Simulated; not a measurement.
# SrAl: what a guessed cell relaxes into

The task: take a trial cell of SrAl to zero force and stress.

Computed with an electronic-structure code (DFT PBE, scalar-relativistic, plane waves, PAW, unless a step's input says otherwise).

## Step 1: The system as given

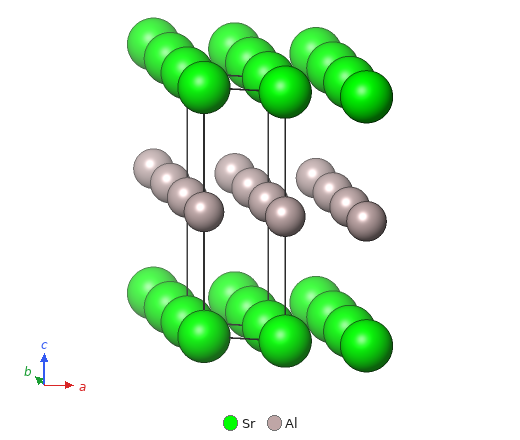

The starting structure, seen slightly off an axis (strontium green, aluminium light grey). 2×3×1 cells are drawn. Atoms on the faces are drawn again on the opposite ones.

Coordinates:

```cif
data_structure
_symmetry_space_group_name_H-M 'P6/mmm'
_symmetry_Int_Tables_number 191
_cell_length_a 3.0138
_cell_length_b 3.0138
_cell_length_c 8.8773
_cell_angle_alpha 90.000
_cell_angle_beta 90.000
_cell_angle_gamma 120.000
_cell_volume 69.83
loop_
_atom_site_label
_atom_site_type_symbol
_atom_site_symmetry_multiplicity
_atom_site_Wyckoff_symbol
_atom_site_fract_x
_atom_site_fract_y
_atom_site_fract_z
_atom_site_occupancy
Sr1 Sr 1 a 0.00000 0.00000 0.00000 1
Al1 Al 1 b 0.00000 0.00000 0.50000 1
```

A structure generator made this guess: random cell by space group and Wyckoff sites (P6/mmm, No. 191). Lengths come from tabulated atomic sizes and are only a guess.

## Step 2: A first look at the guess

input.yaml

```yaml
crystal:
  lattice:
    - [3.01380544, 0.0, 0.0]
    - [-1.50690272, 2.61003208, 0.0]
    - [0.0, 0.0, 8.87729453]
  atoms:
    - { symbol: Sr, position: [0.0, 0.0, 0.0] }
    - { symbol: Al, position: [0.0, 0.0, 0.5] }
basis:
  ecutwfc: 420
kpoints:
  mp_grid: { grid: [6, 6, 2] }
hamiltonian:
  xc: pbe
scf:
  occupations: { method: gaussian, width: 0.1 }
  lower_state_search: "off"
output:
  forces: true
  stress: true
  eigenvalues: true
```

On the command line:

```bash
dft run input.yaml --threads 1 --pin off --max-ram 2048MiB --backend cpu --events-out ev --progress --plain --runs-dir out
```

What it wrote, shortened:

```text
[...]
SCF converged after 13 iterations
Free energy (F): -4078.504481 eV
[...]
E sigma→0 (E₀):  -4078.483727 eV
Entropy (-TS):   -0.041508 eV (-20.754 meV/atom)
Fermi energy:    5.364678 eV
[...]
--- Forces (eV/Å), atoms counted from 1 ---
  atom   1  Sr    -0.00000000    -0.00000000     0.00000000
  atom   2  Al     0.00000000     0.00000000     0.00000000
[...]
--- Stress (GPa, compression-positive) ---
        9.428683      -0.000000      -0.000000
       -0.000000       9.428683      -0.000000
       -0.000000      -0.000000      -7.130839
  P = ⅓ Tr σ = 3.9088 GPa (39.088 kbar)
--- Band table (eV; the first three rows and the last of 14) ---
  k-point 0: bands = ["-31.1671", "-13.1467", "-11.6607", "-11.6607", "-2.1281", "2.8324", "3.3106", "5.6562", "8.3413", "8.6972", "8.6972"]
[...]
```

Run time: 0.73 s. Hardware: 1 thread of Intel Xeon 6975P-C (Granite Rapids), shared host; peak memory 0.32 GiB.

Read-out: pressure 3.9 GPa, largest force 0.00 eV/Å, gap on this mesh none (metal). A cheap, loose relaxation comes first.

## Step 3: A loose first relaxation

input.yaml, as its differences from that of step 2:

```diff
@@ -21 +21,6 @@
   eigenvalues: true
+relax:
+  adjacent_minimum: "off"
+  f_tol: 0.04
+  max_steps: 70
+  cell: { stress_tol: 0.4 }
```

On the command line:

```bash
dft run input.yaml --threads 1 --pin off --max-ram 2048MiB --backend cpu --events-out ev --progress --plain --runs-dir out
```

What it wrote:

```text
Warning: RAYON_NUM_THREADS=1 ignored (pool sized by the plan → 1); use --threads N
Engine: dft, x86_64-unknown-linux-gnu
Pseudopotentials: kind: paw
Pseudopotential: Sr, paw, valence charge 10, recommended cutoff 420 eV (normal), Sr.paw
Pseudopotential: Al, paw, valence charge 3, recommended cutoff 420 eV (normal), Al.paw
Functional definition: PBE
  parameter kappa = 0.804
  parameter beta = 0.06672455060314922
  exchange = pbe_x(kappa = kappa, mu = beta*pi^2/3)
  correlation = pbe_c(beta = beta)
Crystal: 2 atoms, lattice volume = 69.830 Å³
Basis set: ecut = 420 eV, 1325 PW (Γ), exchange–correlation on 48×48×120 points (8 copies of the dense FFT grid, shifted against one another)
Bands: 11, of which v1, the nominal top of the filled ones, is band 7 counted from 1 (6 counted from 0)
Symmetry: 24 space group operations
Space group: P6/mmm (ITA 191), of the structure as read, at distance tolerance 4.1e-5 Å
k-points: 14 of 72
Non-local potential: Sr, projectors of the file, l = 0: 3, l = 1: 2, l = 2: 2
Non-local potential: Al, projectors of the file, l = 0: 2, l = 1: 2, l = 2: 1
PAW form: soft (Blöchl's): semilocal exchange-correlation on the pseudo side does not see the compensation charge
PAW one-centre angular grid: Sr, 110 points (default); XC on 64 Gauss nodes
PAW one-centre angular grid: Al, 110 points (default); XC on 64 Gauss nodes
Initial density: superposition of atomic densities (neutral atoms: chi_scale 0, normalization atom), corrected by the library's trained network
Initial wavefunctions: pseudopotential atomic-orbital guess
Functional: x = pbe(κ = 0.804, μ = 0.2195149727645171), c = pbe(β = 0.06672455060314922)
SCF iter   1: F=—  HF=-4078.881592 eV  |F-HF|=—  |Δ(HF+E_count)|=         —  Δρ=2.21e-2  dr2=5.74e0  ethr=1.77e-3  ⟨swp⟩=9.6  Hψ=1299  notcnv=0
preconditioner: auto → none  [insulator: Δε(μ)=0.148 eV  Ē_g=4.793 eV  σ=0.100 eV  W_gap=0.60  n_scr=4 (ndim 8)  ℏωp=9.9 eV  f_vac=0.000  D(μ)=1.46/eV (n_scr^D=4)  ε∞_Penn≈5.3]
SCF iter   2: F=—  HF=-4091.031038 eV  |F-HF|=—  |Δ(HF+E_count)|=    1.21e1  Δρ=1.05e-1  dr2=1.25e2  ethr=1.77e-3  ⟨swp⟩=4.9  Hψ=543  notcnv=0  defer=1  recentre
SCF iter   3: F=—  HF=-4078.614814 eV  |F-HF|=—  |Δ(HF+E_count)|=    1.24e1  Δρ=1.55e-2  dr2=2.71e0  ethr=1.77e-3  ⟨swp⟩=3.4  Hψ=478  notcnv=0  defer=5
SCF iter   4: F=—  HF=-4078.511611 eV  |F-HF|=—  |Δ(HF+E_count)|=   1.03e-1  Δρ=3.80e-3  dr2=9.83e-2  ethr=1.77e-3  ⟨swp⟩=1.8  Hψ=261  notcnv=0
SCF iter   5: F=—  HF=-4078.528991 eV  |F-HF|=—  |Δ(HF+E_count)|=   1.74e-2  Δρ=6.24e-3  dr2=4.32e-1  ethr=7.56e-4  ⟨swp⟩=1.1  Hψ=187  notcnv=0  recentre
SCF iter   6: F=—  HF=-4078.507552 eV  |F-HF|=—  |Δ(HF+E_count)|=   2.14e-2  Δρ=3.33e-3  dr2=1.22e-1  ethr=7.56e-4  ⟨swp⟩=1.4  Hψ=184  notcnv=0
SCF iter   7: F=—  HF=-4078.504565 eV  |F-HF|=—  |Δ(HF+E_count)|=   2.99e-3  Δρ=7.41e-4  dr2=4.58e-3  ethr=7.56e-4  ⟨swp⟩=1.0  Hψ=226  notcnv=0
SCF iter   8: F=—  HF=-4078.505698 eV  |F-HF|=—  |Δ(HF+E_count)|=   1.13e-3  Δρ=2.02e-3  dr2=4.73e-2  ethr=3.52e-5  ⟨swp⟩=1.0  Hψ=154  notcnv=0
SCF iter   9: F=—  HF=-4078.504977 eV  |F-HF|=—  |Δ(HF+E_count)|=   7.22e-4  Δρ=1.28e-3  dr2=1.89e-2  ethr=3.52e-5  ⟨swp⟩=1.0  Hψ=154  notcnv=0
SCF iter  10: F=—  HF=-4078.504486 eV  |F-HF|=—  |Δ(HF+E_count)|=   4.90e-4  Δρ=1.38e-4  dr2=1.84e-4  ethr=3.52e-5  ⟨swp⟩=1.0  Hψ=154  notcnv=0
SCF iter  11: F=—  HF=-4078.504481 eV  |F-HF|=—  |Δ(HF+E_count)|=   5.60e-6  Δρ=2.02e-5  dr2=7.33e-7  ethr=1.41e-6  ⟨swp⟩=1.0  Hψ=154  notcnv=0
SCF iter  12: F=—  HF=-4078.504481 eV  |F-HF|=—  |Δ(HF+E_count)|=   7.53e-8  Δρ=5.93e-6  dr2=2.71e-7  ethr=5.64e-9  ⟨swp⟩=1.5  Hψ=161  notcnv=0
SCF iter  13: F=-4078.504481 eV  HF=-4078.504481 eV  |F-HF|=8.71e-9  |Δ(HF+E_count)|=   2.17e-9  Δρ=1.40e-6  dr2=9.33e-9  ethr=7.69e-10  ⟨swp⟩=4.4  Hψ=526  notcnv=0
SCF 1 converged in 13 iterations: F = -4078.504481 eV  dr2 = 9.33e-9
relax step   1: F+E_penalty+E_count = -4078.50448054 eV  Δ(F+E_penalty+E_count) = +0.000e0 eV  max|allowed force component| = 7.961e-33 eV/Å  Δτ_max = 0.0000 Å  P = +3.909 GPa  Ω = 69.830 Å³  (13 SCF iters, dr2 threshold 1.00e-7 eV, accepted)
Crystal: 2 atoms, lattice volume = 72.157 Å³
Basis set: ecut = 420 eV, 1409 PW (Γ), exchange–correlation on 48×48×120 points (8 copies of the dense FFT grid, shifted against one another)
Initial density: handed on by an earlier stage of this run
Initial wavefunctions: those handed on with the density
SCF iter   1: F=—  HF=-4079.096254 eV  |F-HF|=—  |Δ(HF+E_count)|=         —  Δρ=1.41e-2  dr2=2.05e0  ethr=3.10e-3  ⟨swp⟩=6.8  Hψ=1149  notcnv=0
preconditioner: auto → none  [insulator: Δε(μ)=0.175 eV  Ē_g=4.375 eV  σ=0.100 eV  W_gap=0.60  n_scr=4 (ndim 8)  ℏωp=9.8 eV  f_vac=0.000  D(μ)=1.82/eV (n_scr^D=4)  ε∞_Penn≈6.0]
SCF iter   2: F=—  HF=-4083.501015 eV  |F-HF|=—  |Δ(HF+E_count)|=    4.40e0  Δρ=6.59e-2  dr2=4.69e1  ethr=3.10e-3  ⟨swp⟩=3.4  Hψ=409  notcnv=0  defer=1  recentre
SCF iter   3: F=—  HF=-4079.086085 eV  |F-HF|=—  |Δ(HF+E_count)|=    4.41e0  Δρ=1.50e-2  dr2=2.09e0  ethr=3.10e-3  ⟨swp⟩=3.1  Hψ=377  notcnv=0  defer=3
SCF iter   4: F=—  HF=-4079.003310 eV  |F-HF|=—  |Δ(HF+E_count)|=   8.28e-2  Δρ=2.65e-3  dr2=3.95e-2  ethr=3.10e-3  ⟨swp⟩=1.2  Hψ=259  notcnv=0  defer=2
SCF iter   5: F=—  HF=-4079.043093 eV  |F-HF|=—  |Δ(HF+E_count)|=   3.98e-2  Δρ=1.08e-2  dr2=1.18e0  ethr=3.04e-4  ⟨swp⟩=1.6  Hψ=236  notcnv=0  defer=3
SCF iter   6: F=—  HF=-4079.039105 eV  |F-HF|=—  |Δ(HF+E_count)|=   3.99e-3  Δρ=1.04e-2  dr2=1.09e0  ethr=3.04e-4  ⟨swp⟩=1.0  Hψ=183  notcnv=0  defer=3
SCF iter   7: F=—  HF=-4079.002464 eV  |F-HF|=—  |Δ(HF+E_count)|=   3.66e-2  Δρ=1.97e-3  dr2=3.14e-2  ethr=3.04e-4  ⟨swp⟩=1.1  Hψ=153  notcnv=0  defer=3
SCF iter   8: F=—  HF=-4079.002105 eV  |F-HF|=—  |Δ(HF+E_count)|=   3.58e-4  Δρ=1.47e-3  dr2=2.23e-2  ethr=2.41e-4  ⟨swp⟩=1.0  Hψ=159  notcnv=0  defer=3
SCF iter   9: F=—  HF=-4079.001664 eV  |F-HF|=—  |Δ(HF+E_count)|=   4.42e-4  Δρ=8.82e-4  dr2=8.19e-3  ethr=1.72e-4  ⟨swp⟩=1.0  Hψ=175  notcnv=0  defer=3
SCF iter  10: F=—  HF=-4079.001407 eV  |F-HF|=—  |Δ(HF+E_count)|=   2.57e-4  Δρ=1.77e-4  dr2=2.71e-4  ethr=6.30e-5  ⟨swp⟩=1.0  Hψ=151  notcnv=0  defer=3
SCF iter  11: F=—  HF=-4079.001394 eV  |F-HF|=—  |Δ(HF+E_count)|=   1.25e-5  Δρ=4.66e-5  dr2=3.81e-6  ethr=2.08e-6  ⟨swp⟩=1.0  Hψ=175  notcnv=0  defer=3
SCF iter  12: F=—  HF=-4079.001392 eV  |F-HF|=—  |Δ(HF+E_count)|=   2.25e-6  Δρ=8.23e-6  dr2=1.33e-7  ethr=1.54e-9  ⟨swp⟩=4.8  Hψ=712  notcnv=0
SCF iter  13: F=-4079.001392 eV  HF=-4079.001392 eV  |F-HF|=3.22e-9  |Δ(HF+E_count)|=   2.69e-8  Δρ=1.50e-6  dr2=4.33e-9  ethr=1.02e-9  ⟨swp⟩=3.1  Hψ=552  notcnv=0
SCF 2 converged in 13 iterations: F = -4079.001392 eV  dr2 = 4.33e-9
relax step   2: F+E_penalty+E_count = -4079.00139206 eV  Δ(F+E_penalty+E_count) = -4.969e-1 eV  max|allowed force component| = 1.695e-32 eV/Å  Δτ_max = 0.0000 Å  P = +3.698 GPa  Ω = 72.157 Å³  energy of the carried Pulay correction = -1.272e-4 eV  (13 SCF iters, dr2 threshold 2.00e-7 eV, accepted)
Crystal: 2 atoms, lattice volume = 75.062 Å³
Basis set: ecut = 420 eV, 1515 PW (Γ), exchange–correlation on 48×48×120 points (8 copies of the dense FFT grid, shifted against one another)
SCF iter   1: F=—  HF=-4079.560957 eV  |F-HF|=—  |Δ(HF+E_count)|=         —  Δρ=1.08e-2  dr2=1.05e0  ethr=3.10e-3  ⟨swp⟩=6.9  Hψ=1176  notcnv=0
preconditioner: auto → none  [insulator: Δε(μ)=0.258 eV  Ē_g=4.274 eV  σ=0.100 eV  W_gap=0.93  n_scr=4 (ndim 8)  ℏωp=9.6 eV  f_vac=0.000  D(μ)=0.92/eV (n_scr^D=2)  ε∞_Penn≈6.0]
SCF iter   2: F=—  HF=-4081.490314 eV  |F-HF|=—  |Δ(HF+E_count)|=    1.93e0  Δρ=3.92e-2  dr2=1.58e1  ethr=3.10e-3  ⟨swp⟩=3.2  Hψ=375  notcnv=0  defer=1  recentre
SCF iter   3: F=—  HF=-4079.499337 eV  |F-HF|=—  |Δ(HF+E_count)|=    1.99e0  Δρ=6.55e-3  dr2=3.66e-1  ethr=3.10e-3  ⟨swp⟩=2.8  Hψ=331  notcnv=0  defer=4
SCF iter   4: F=—  HF=-4079.533167 eV  |F-HF|=—  |Δ(HF+E_count)|=   3.38e-2  Δρ=9.66e-3  dr2=8.35e-1  ethr=2.82e-3  ⟨swp⟩=1.3  Hψ=244  notcnv=0  defer=4  recentre
SCF iter   5: F=—  HF=-4079.494686 eV  |F-HF|=—  |Δ(HF+E_count)|=   3.85e-2  Δρ=5.64e-3  dr2=2.94e-1  ethr=2.82e-3  ⟨swp⟩=1.0  Hψ=157  notcnv=0  defer=4
SCF iter   6: F=—  HF=-4079.485626 eV  |F-HF|=—  |Δ(HF+E_count)|=   9.06e-3  Δρ=3.47e-3  dr2=1.12e-1  ethr=2.26e-3  ⟨swp⟩=1.0  Hψ=149  notcnv=0  defer=4
SCF iter   7: F=—  HF=-4079.480841 eV  |F-HF|=—  |Δ(HF+E_count)|=   4.79e-3  Δρ=3.63e-4  dr2=1.18e-3  ethr=8.63e-4  ⟨swp⟩=1.0  Hψ=157  notcnv=0  defer=4
SCF iter   8: F=—  HF=-4079.480791 eV  |F-HF|=—  |Δ(HF+E_count)|=   4.95e-5  Δρ=6.18e-5  dr2=2.69e-5  ethr=9.06e-6  ⟨swp⟩=1.0  Hψ=173  notcnv=0  defer=4
SCF iter   9: F=—  HF=-4079.480793 eV  |F-HF|=—  |Δ(HF+E_count)|=   1.90e-6  Δρ=8.19e-5  dr2=6.21e-5  ethr=2.07e-7  ⟨swp⟩=1.8  Hψ=178  notcnv=0  defer=4
SCF iter  10: F=—  HF=-4079.480791 eV  |F-HF|=—  |Δ(HF+E_count)|=   2.50e-6  Δρ=8.92e-6  dr2=6.41e-7  ethr=2.07e-7  ⟨swp⟩=1.1  Hψ=153  notcnv=0  defer=4
SCF iter  11: F=-4079.480791 eV  HF=-4079.480791 eV  |F-HF|=1.84e-7  |Δ(HF+E_count)|=   3.99e-8  Δρ=4.80e-6  dr2=2.00e-7  ethr=1.54e-9  ⟨swp⟩=6.2  Hψ=710  notcnv=0
SCF 3 converged in 11 iterations: F = -4079.480791 eV  dr2 = 2.00e-7
relax step   3: F+E_penalty+E_count = -4079.48079064 eV  Δ(F+E_penalty+E_count) = -4.794e-1 eV  max|allowed force component| = 4.141e-33 eV/Å  Δτ_max = 0.0000 Å  P = +1.753 GPa  Ω = 75.062 Å³  energy of the carried Pulay correction = -2.839e-4 eV  (11 SCF iters, dr2 threshold 2.00e-7 eV, accepted)
[... 15 lines left out ...]
relax step   4: F+E_penalty+E_count = -4079.77138175 eV  Δ(F+E_penalty+E_count) = -2.906e-1 eV  max|allowed force component| = 1.233e-32 eV/Å  Δτ_max = 0.0000 Å  P = +0.894 GPa  Ω = 74.584 Å³  energy of the carried Pulay correction = -2.322e-4 eV  (10 SCF iters, dr2 threshold 2.00e-7 eV, accepted)
[... 13 lines left out ...]
relax step   5: F+E_penalty+E_count = -4079.99464212 eV  Δ(F+E_penalty+E_count) = -2.233e-1 eV  max|allowed force component| = 2.054e-33 eV/Å  Δτ_max = 0.0000 Å  P = +0.571 GPa  Ω = 72.984 Å³  energy of the carried Pulay correction = -1.115e-4 eV  (8 SCF iters, dr2 threshold 2.00e-7 eV, accepted)
[... 13 lines left out ...]
relax step   6: F+E_penalty+E_count = -4080.15926487 eV  Δ(F+E_penalty+E_count) = -1.646e-1 eV  max|allowed force component| = 1.280e-32 eV/Å  Δτ_max = 0.0000 Å  P = +0.331 GPa  Ω = 70.885 Å³  energy of the carried Pulay correction = +4.347e-5 eV  (8 SCF iters, dr2 threshold 2.00e-7 eV, accepted)
[... 11 lines left out ...]
relax step   7: F+E_penalty+E_count = -4080.18238319 eV  Δ(F+E_penalty+E_count) = -2.312e-2 eV  max|allowed force component| = 3.531e-34 eV/Å  Δτ_max = 0.0000 Å  P = +1.675 GPa  Ω = 68.335 Å³  energy of the carried Pulay correction = +2.326e-4 eV  (6 SCF iters, dr2 threshold 2.00e-7 eV, accepted)
[... 12 lines left out ...]
relax step   8: F+E_penalty+E_count = -4080.21855383 eV  Δ(F+E_penalty+E_count) = -3.617e-2 eV  max|allowed force component| = 4.520e-32 eV/Å  Δτ_max = 0.0000 Å  P = +0.489 GPa  Ω = 73.216 Å³  energy of the carried Pulay correction = -9.011e-5 eV  (7 SCF iters, dr2 threshold 2.00e-7 eV, accepted)
[... 10 lines left out ...]
relax step   9: F+E_penalty+E_count = -4080.22631949 eV  Δ(F+E_penalty+E_count) = -7.766e-3 eV  max|allowed force component| = 1.027e-32 eV/Å  Δτ_max = 0.0000 Å  P = +0.222 GPa  Ω = 76.244 Å³  energy of the carried Pulay correction = -2.735e-4 eV  (5 SCF iters, dr2 threshold 2.00e-7 eV, accepted)
Basis set: ecut = 420 eV, 1509 PW (Γ), exchange–correlation on 50×50×90 points (8 copies of the dense FFT grid, shifted against one another)
Initial wavefunctions: pseudopotential atomic-orbital guess (no wavefunctions were taken with the density)
iter 1 solved again at ethr=3.93e-7 eV; its pass at ethr=3.10e-3 eV (dr2=5.11e-5 eV) is discarded
SCF iter   1: F=—  HF=-4080.235959 eV  |F-HF|=—  |Δ(HF+E_count)|=         —  Δρ=2.33e-4  dr2=1.07e-5  ethr=3.93e-7  ⟨swp⟩=3.4  Hψ=1792  notcnv=0
preconditioner: auto → Kerker (q_TF=auto, 2.032 Å⁻¹)  [metal: Δε(μ)=0.038 eV  Ē_g=4.173 eV  σ=0.100 eV  W_gap=0.21  n_scr=10 (ndim 8)  ℏωp=9.5 eV  f_vac=0.000  D(μ)=2.59/eV (n_scr^D=22)]
SCF iter   2: F=—  HF=-4080.235986 eV  |F-HF|=—  |Δ(HF+E_count)|=   2.72e-5  Δρ=1.25e-4  dr2=3.52e-6  ethr=8.23e-8  ⟨swp⟩=2.1  Hψ=183  notcnv=0
SCF iter   3: F=—  HF=-4080.236015 eV  |F-HF|=—  |Δ(HF+E_count)|=   2.84e-5  Δρ=7.28e-6  dr2=8.45e-8  ethr=2.71e-8  ⟨swp⟩=2.3  Hψ=238  notcnv=0
SCF iter   4: F=—  HF=-4080.236006 eV  |F-HF|=—  |Δ(HF+E_count)|=   8.75e-6  Δρ=1.64e-6  dr2=1.80e-9  ethr=6.50e-10  ⟨swp⟩=2.1  Hψ=189  notcnv=0
SCF iter   5: F=-4080.236006 eV  HF=-4080.236006 eV  |F-HF|=4.64e-11  |Δ(HF+E_count)|=   3.55e-9  Δρ=4.02e-7  dr2=1.67e-10  ethr=9.85e-12  ⟨swp⟩=5.9  Hψ=716  notcnv=0
SCF 10 converged in 5 iterations: F = -4080.236006 eV  dr2 = 1.67e-10
relax step  10: F+E_penalty+E_count = -4080.23600591 eV  Δ(F+E_penalty+E_count) = -9.686e-3 eV  max|allowed force component| = 1.271e-32 eV/Å  Δτ_max = 0.0000 Å  P = +0.333 GPa  Ω = 76.244 Å³  stress off target by 3.99e-1 GPa  SCF on the basis re-selected at this cell (its energy is not comparable with the rows above)  (5 SCF iters)
basis re-selected at this cell: Δ(F+E_penalty+E_count) = -9.686e-3 eV, ΔP = +0.111 GPa vs the last step (what re-selecting the basis moved, of the pressure what is left beyond the Pulay correction that the steps carried, after the strain that the cell walked since its last selection, with what the two solves' SCF thresholds leave and, on support functions, any second-order correction that the steps lacked; it is no measure of the basis error at this ecutwfc). The dense FFT grid was sized anew with the basis: this SCF ran on 25×25×45 points, the steps before it on 24×24×60, so part of this shift can come from that change (see relax.cell in the input reference). This SCF's stress stands 3.99e-1 GPa from its target on what of the cell is left free (relax.cell.stress_tol is 4.00e-1 GPa) and its largest allowed force component is 1.27e-32 eV/Å (relax.f_tol is 4.00e-2 eV/Å): within both
SCF converged after 5 iterations
Free energy (F): -4080.236006 eV
Harris-Foulkes:  -4080.236006 eV  (|F-HF|=4.64e-11)
Internal energy: -4080.223059 eV  (E = F + TS)
E sigma→0 (E₀):  -4080.229533 eV
Entropy (-TS):   -0.012947 eV (-6.473 meV/atom)
Fermi energy:    4.606675 eV
--- Per-component energies (eV) ---
  E_band       = -130.555520
  E_kinetic    = 261.052281
  E_local      = -864.002864  (includes V_loc(G=0)·N_el)
  E_nonlocal   = 214.187332
  E_hartree    = 243.916332
  E_xc         = -208.951159
  E_vxc        = -185.524314  (∫ρ·V_xc dr)
  E_paw        = -3161.766818  (= ΣΔE_a)
  E_vpaw       = -44.100438  (= ΣTr[D̂ρ^β])
  E_aug_tail   = -0.000003  (compensation charges beyond the density's cutoff)
  E_ewald      = -564.658160
  E_smearing   = -0.012947  (= −TS)
  E_closure    = 0.000000  (closes the sum)
  Σ components = -4080.236006   (vs F -4080.236006, Δ=0.00e0)
--- Forces (eV/Å), atoms counted from 1 ---
  atom   1  Sr    -0.00000000     0.00000000     0.00000000
  atom   2  Al     0.00000000    -0.00000000     0.00000000
  max |Σ_I F_I| component: 2.39e-32 eV/Å
--- Stress (GPa, compression-positive) ---
        0.398805       0.000000      -0.000000
       -0.000000       0.398805      -0.000000
       -0.000000      -0.000000       0.202255
  P = ⅓ Tr σ = 0.3333 GPa (3.333 kbar)
--- Band table (eV; the first three rows and the last of 14) ---
  k-point 0: bands = ["-31.4403", "-13.4227", "-13.1989", "-13.1989", "-1.2587", "2.8511", "3.7217", "7.7000", "7.7000", "7.9352", "9.9219"]
  k-point 1: bands = ["-31.4403", "-13.4260", "-13.1989", "-13.1989", "-0.8844", "1.5152", "4.5154", "7.7132", "7.7132", "8.5708", "9.4787"]
  k-point 2: bands = ["-31.4234", "-13.3970", "-13.3673", "-13.2361", "-0.8619", "3.4875", "3.9500", "6.8679", "7.8032", "8.2770", "8.7067"]
  k-point 13: bands = ["-31.3635", "-13.6472", "-13.6472", "-13.3079", "2.4141", "4.2546", "4.2546", "5.2359", "5.8185", "5.8185", "8.1857"]
--- Relaxed structure (9 steps of the walk, 9 accepted, 1 SCFs on fresh bases) ---
  F+E_penalty+E_count = -4080.23600591 eV   max|allowed force component| = 1.271e-32 eV/Å   (the final SCF, on the basis selected at the relaxed cell)
  cell:  # Å, volume = 76.2438 Å³
    - [3.6670129823105344, 5.168286337941448e-34, 2.5513588859141734e-18]
    - [-1.8335064911552672, 3.175726398688259, -1.2756794429570867e-18]
    - [7.515138154396198e-18, 0.0, 6.5471013402457165]
  atoms:
    - { symbol: Sr, position: [-2.115841500924166e-37, -9.848209671024002e-37, 0.0] }
    - { symbol: Al, position: [0.0, 9.848209671024002e-37, 0.5] }
```

It took 6.1 s on 1 thread of Intel Xeon 6975P-C (Granite Rapids), shared host; peak memory 0.34 GiB.

Relaxation path:

```
step  energy from step 1 (eV/cell)  largest force component (eV/Å)  pressure (GPa)  volume (Å³)
   1                        0.0000                          0.0000            3.91        69.83
   2                       -0.4969                          0.0000            3.70        72.16
   3                       -0.9763                          0.0000            1.75        75.06
   4                       -1.2669                          0.0000            0.89        74.58
   5                       -1.4902                          0.0000            0.57        72.98
   6                       -1.6548                          0.0000            0.33        70.89
   7                       -1.6779                          0.0000            1.67        68.34
   8                       -1.7141                          0.0000            0.49        73.22
   9                       -1.7218                          0.0000            0.22        76.24
  10                       -1.7315                          0.0000            0.33        76.24
```

Step 1 is the start. Step 10 repeats the geometry before it on a plane-wave basis chosen anew for that cell, so its energy need not be comparable with the rows above.

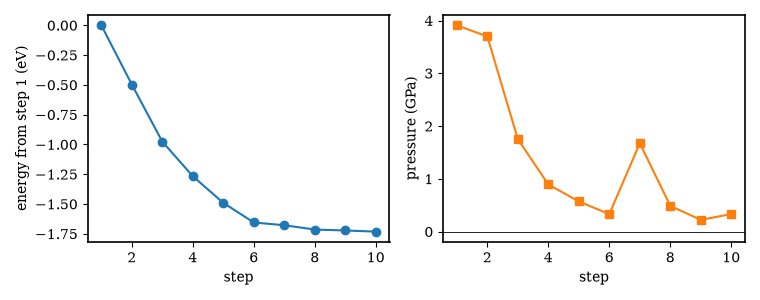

Energy and pressure along the relaxation.

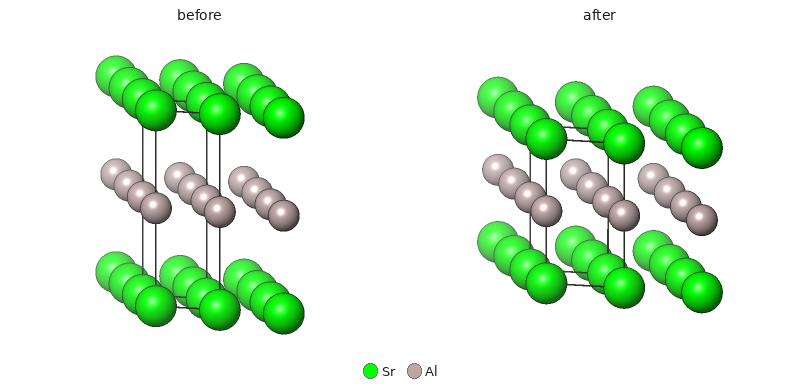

The structure before (left) and after (right) the relaxation, drawn at the same scale.

|  | before | after | change |
| --- | --- | --- | --- |
| a (Å) | 3.014 | 3.667 | +21.7 % |
| b (Å) | 3.014 | 3.667 | +21.7 % |
| c (Å) | 8.877 | 6.547 | -26.2 % |
| volume (Å³/atom) | 34.91 | 38.12 | +9.2 % |
| shortest distance (Å) | 3.014 | 3.274 | +8.6 % |
| space group (0.01 Å) | P6/mmm | P6/mmm | same |

The run keeps the 24 symmetry operations of the start, so it could not have lowered the symmetry.

[end of part 1 of 2]
